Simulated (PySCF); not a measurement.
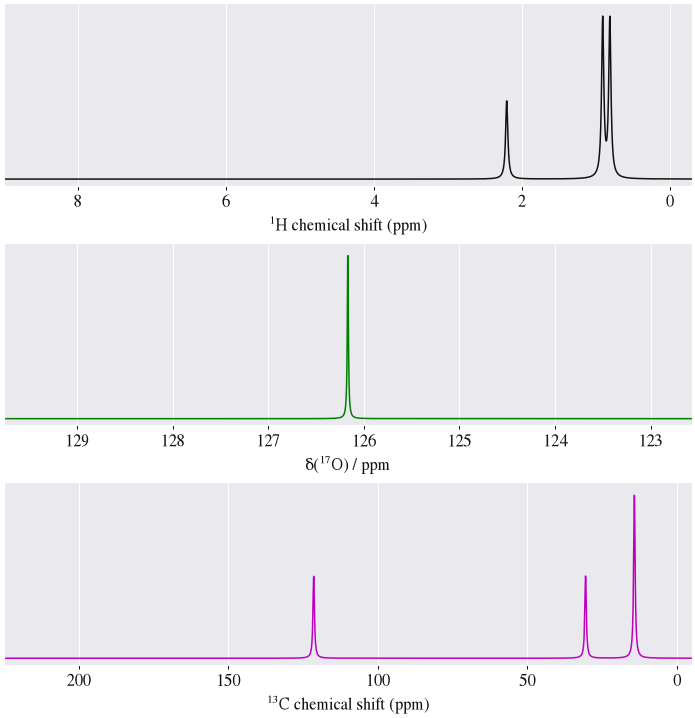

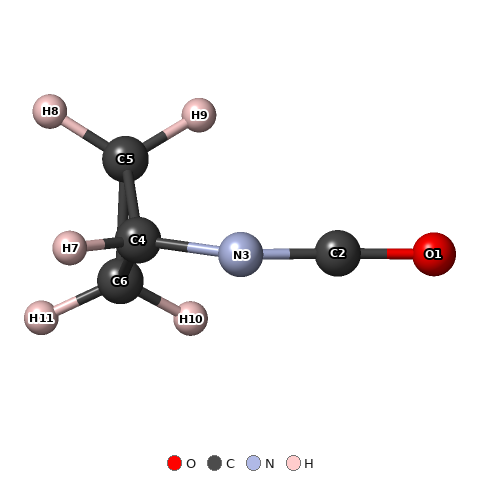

Spectrum and numbered structure of C₄H₅NO (cyclopropyl isocyanate), SMILES O=C=NC1CC1. GIAO shifts, WP04/pcSseg-2 (IEF-PCM chloroform) in PySCF, at a PBE0-D3(BJ)/def2-TZVP geometry (no frequency check), against TMS for ¹H, H₂O for ¹⁷O and TMS for ¹³C computed at the same level (¹⁷O: a single water molecule, while the usual scale starts at liquid water and gives values some tens of ppm lower). fully decoupled, line heights follow the number of nuclei, widths are arbitrary (no quadrupolar broadening); values of one conformer, averaged over methyl-type rotors and exact or near symmetry; other conformers aren't averaged in.

Q: Which atoms give which ¹H line?

A:
```csv
δ (ppm),nuclei,atoms
2.20,1,H7
0.91,2,"H8, H11"
0.81,2,"H9, H10"
```

Q: Where does the ¹⁷O line lie?

A: At 126.2 ppm (O1).

Q: Which atoms give which ¹³C line?

A:
| δ (ppm) | nuclei | atoms |
| --- | --- | --- |
| 121.4 | 1 | C2 |
| 30.5 | 1 | C4 |
| 14.2 | 2 | C5, C6 |

Time and hardware: the WP04/pcSseg-2 NMR shielding run behind this (11 atoms in its input) needed 62 s (wall time) on one thread of Arm Neoverse N1, with a peak memory of 1.1 GiB. The host was shared with other jobs, which can slow a run.
